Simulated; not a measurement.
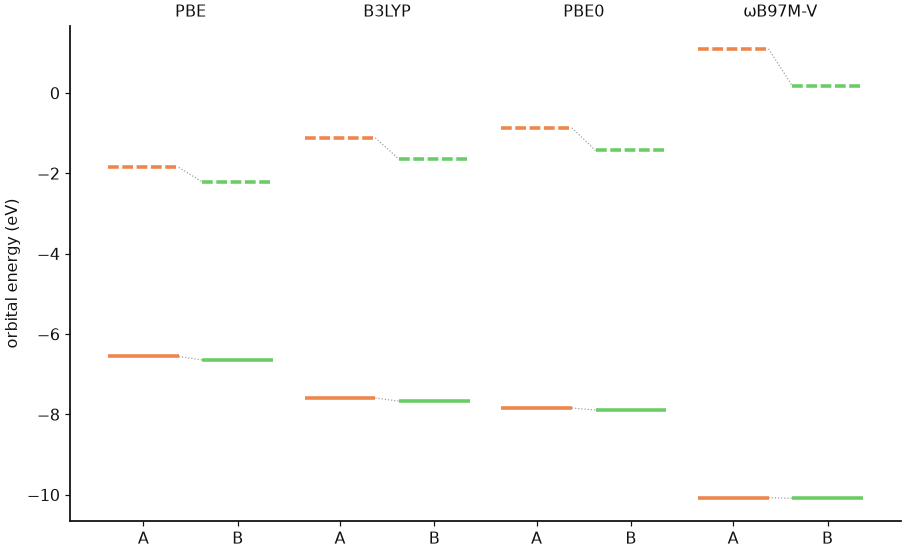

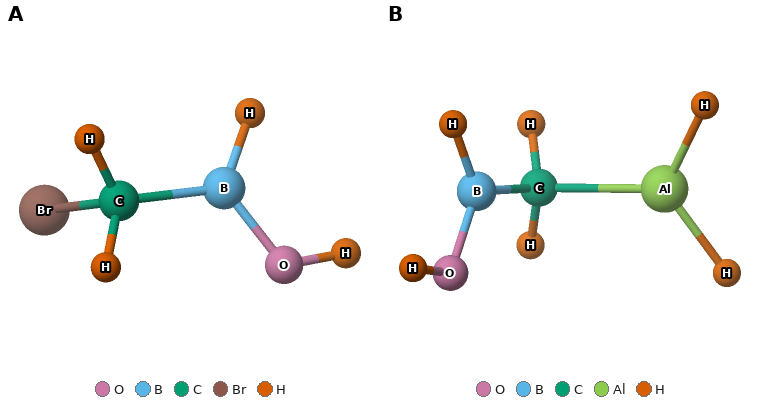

One change: A, CH₄BBrO (SMILES OBCBr), becomes B, CH₆AlBO (SMILES OB[CH2][AlH2]). Br on C is replaced by AlH₂. HOMO (solid) and LUMO (dashed) computed in def2-TZVPP at PBE0-D4/def2-TZVP geometries, both minima by their frequencies, gas phase. Empty levels above zero depend strongly on the basis.

What does the change do to HOMO and LUMO?

Answer. PBE: the HOMO falls by 0.09 eV, the LUMO falls by 0.36 eV, and the separation goes from 4.70 to 4.43 eV. B3LYP: the HOMO falls by 0.08 eV, the LUMO falls by 0.53 eV, and the separation goes from 6.48 to 6.02 eV. PBE0: the HOMO falls by 0.05 eV, the LUMO falls by 0.56 eV, and the separation goes from 6.97 to 6.46 eV. ωB97M-V: the HOMO hardly moves, the LUMO falls by 0.91 eV, and the separation goes from 11.17 to 10.27 eV.

Do the functionals agree on the effect?

Answer. They agree on the direction for both levels; the HOMO shift lies between −0.09 and −0.01 eV and the LUMO shift between −0.91 and −0.36 eV, while the separations themselves differ by up to 6.5 eV between functionals.

Known limits of this run: one conformer of each flexible molecule.
